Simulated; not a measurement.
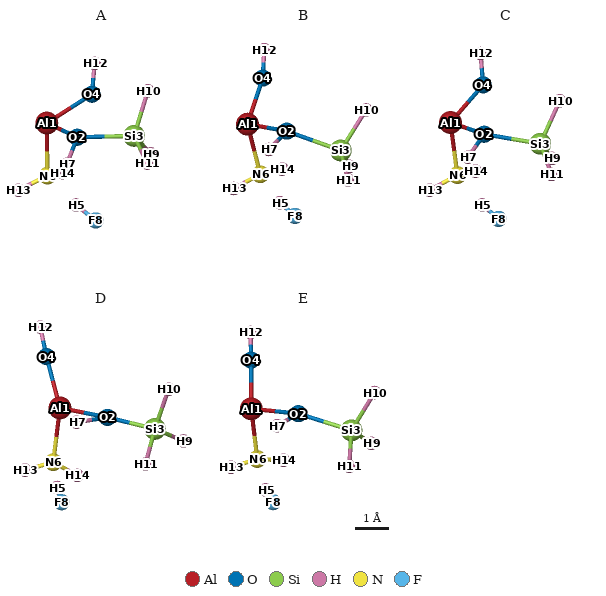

5 geometries from one constrained relaxation of AlSiNH$_{8}$O$_{2}$F (multiplicity 2), in shuffled order. A ball-and-stick model, seen from a free direction.

The reaction that was planned forms Al1–N6, H5–F8, O2–H7 and breaks Al1–O2, H5–N6, H7–F8 (atoms numbered from 1 in input order).

Theory: UKS PBE0-D4/def2-SVP. (held fixed: the distance between atoms 1 (Al) and 6 (N), the distance between atoms 5 (H) and 8 (F), the distance between atoms 2 (O) and 7 (H), the distance between atoms 1 (Al) and 2 (O), the distance between atoms 5 (H) and 6 (N), the distance between atoms 7 (H) and 8 (F), counting from 1; force threshold 0.04 eV/Å; at most 150 steps)

> Put them in the order of the run, from the start to the converged end.

D, E, B, C, A. They are steps 0, 4, 8, 11, 19, at +1.513 eV, +0.625 eV, +0.326 eV, +0.090 eV relative to the last. H12 moves most after the best rigid fit: 1.79 Å. Largest moves by element: H 1.79 Å, O 1.55 Å, F 1.20 Å, Si 0.74 Å, Al 0.48 Å, N 0.25 Å. Among the contacts that change: Si3–O4 4.512 → 2.668 Å, O2–Si3 1.669 → 1.769 Å, Al1–O4 1.658 → 1.755 Å, Si3–H11 1.457 → 1.491 Å. Among the angles between lasting bonds that change: Al1–O2–H7 65.9° → 120.5°, Al1–O2–Si3 169.2° → 114.8°, Al1–O4–H12 176.4° → 124.5°. The energy falls by 1.513 eV in 19 geometry steps. Largest force component left free by the constraints: 1.1 eV/Å at the start, 0.021 eV/Å at the end.

The PBE0-D4/def2-SVP run behind this (14 atoms in its input) took 76 s (wall time) on 4 threads of AMD EPYC 7R13. Command: `dft run in.yaml --threads 4 --pin off --events-out ev --progress --plain --max-ram 41984MiB --backend cpu`. The host was shared, and the program was a development build.
